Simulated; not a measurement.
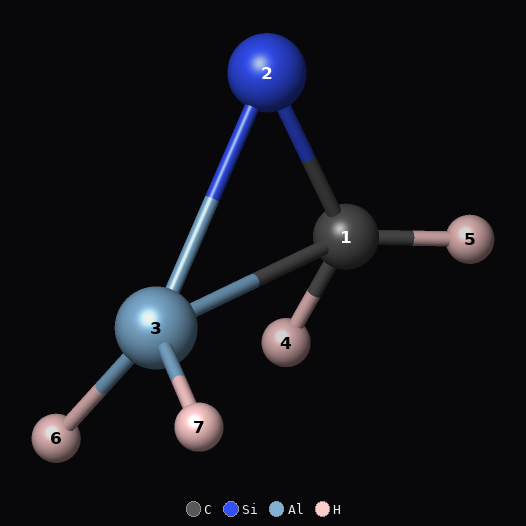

Atoms carry their numbers in the input. The species has charge −1 and is a spin singlet. The geometry was computed by an optimisation with PBE-D4/def2-SVPD. No frequency run is at hand to confirm it as a minimum.

List the bonds and their lengths.

| bond | length (Å) |
| --- | --- |
| C1–Si2 | 1.827 |
| C1–Al3 | 2.271 |
| C1–H4 | 1.126 |
| C1–H5 | 1.111 |
| Si2–Al3 | 2.409 |
| Al3–H6 | 1.638 |
| Al3–H7 | 1.646 |

Timing: the calculation behind this (7 atoms in its input) needed 16 s of wall time on 2 threads of Arm Neoverse V1. The host was shared, and the program was a development build.
